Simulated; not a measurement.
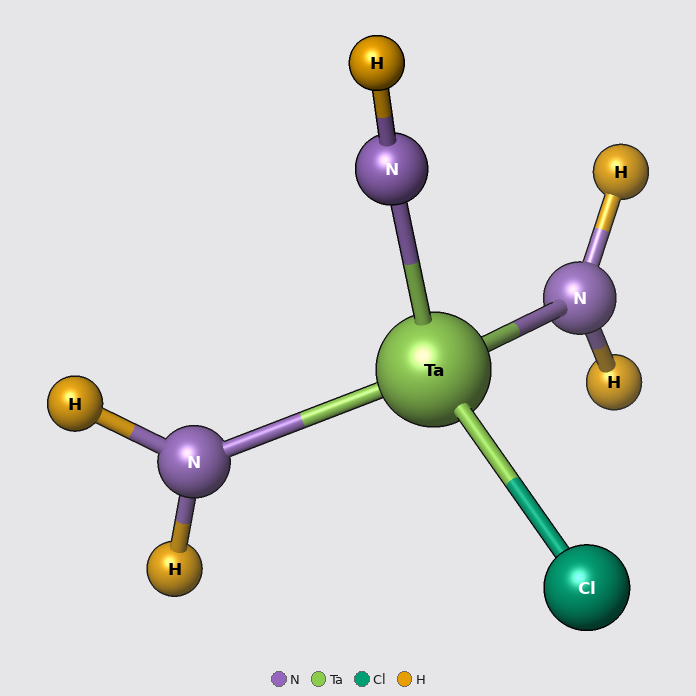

The structure as it stands in the input.

The calculation was set up as follows.

```yaml
crystal:
  periodic: [false, false, false]
  atoms:
    - {symbol: N, position_ang: [-1.305841, 0.311954, -1.263154]}
    - {symbol: Ta, position_ang: [0.192595, 0.284877, -0.337903]}
    - {symbol: N, position_ang: [0.731070, -1.616514, -0.254474]}
    - {symbol: N, position_ang: [-0.271575, 1.003070, 1.445624]}
    - {symbol: Cl, position_ang: [1.911230, 1.557434, -1.285161]}
    - {symbol: H, position_ang: [-2.090701, 0.414661, -1.884221]}
    - {symbol: H, position_ang: [0.234460, -2.385367, -0.676398]}
    - {symbol: H, position_ang: [1.504467, -1.964055, 0.295871]}
    - {symbol: H, position_ang: [-1.184491, 1.321973, 1.729634]}
    - {symbol: H, position_ang: [0.361987, 1.020868, 2.233083]}
basis:
  gaussian: {orbitals: def2-SVP}
hamiltonian: {xc: {name: r2SCAN}, dispersion: d3bjatm}
md: {timestep: 1 fs, n_steps: 50, ensemble: nve, temperature: 1500, initial_velocities: maxwell_boltzmann, seed: 815}
```

It was started with:

```sh
dft run in.yaml --threads 4 --pin off --events-out ev --progress --plain --max-ram 10444MiB
```

Output (its end):

```
mean field -18619.82764441 eV, -684.2660449597 hartree, gradient 1.9e-5 eV, S^2 0.000000; 1 other end points of the search recorded, 0 dependent functions left out
the calculation of the forces begins
reference -18619.82766599 eV, -684.2660457526 hartree; 28, 28 occupied and 89, 89 virtual orbitals, 1305 factors
md step    50: t =    50.00 fs  T =   464.7 K  F+E_penalty+E_count = -18619.89653018 eV  E_kin = 0.480497 eV  conserved = -18619.41603301 eV  (33 SCF iters, 3 dispersion substeps)
Total energy: -18619.89655176 eV, -684.2685772579 hartree
Atom 0 at    -1.192496     0.434063    -1.557223 Å, force    -3.257628     0.480819     1.351117 eV/Å
Atom 1 at     0.166115     0.290040    -0.348955 Å, force     0.336917    -0.147188    -0.203580 eV/Å
Atom 2 at     0.824661    -1.549735     0.027257 Å, force     0.319795     0.022629    -0.451490 eV/Å
Atom 3 at    -0.112271     0.779567     1.558527 Å, force     0.099577     0.545228     1.125682 eV/Å
Atom 4 at     1.865174     1.541716    -1.309568 Å, force     0.292936     0.166827     0.075277 eV/Å
Atom 5 at    -2.283470     0.743424    -1.510719 Å, force     3.265252    -1.044794    -0.433280 eV/Å
Atom 6 at     0.680858    -2.502791    -0.304760 Å, force    -0.026757     0.150343    -0.072530 eV/Å
Atom 7 at     1.736058    -1.491363     0.525941 Å, force    -0.685114    -0.218404    -0.191904 eV/Å
Atom 8 at     0.444564     1.482719     2.052498 Å, force     0.076522     0.513605    -0.614202 eV/Å
Atom 9 at    -0.468268     0.283005     2.379915 Å, force    -0.421501    -0.469066    -0.585090 eV/Å
Dipole moment:    -0.005795    -0.327861     0.783735 e Å
```

The calculation finished and met its thresholds.

Time and hardware: a run of the calculation behind this (10 atoms in its input) took 85 s on 4 threads of Intel Xeon Platinum 8488C. The host was shared, so the time is rough. The program was a development build.
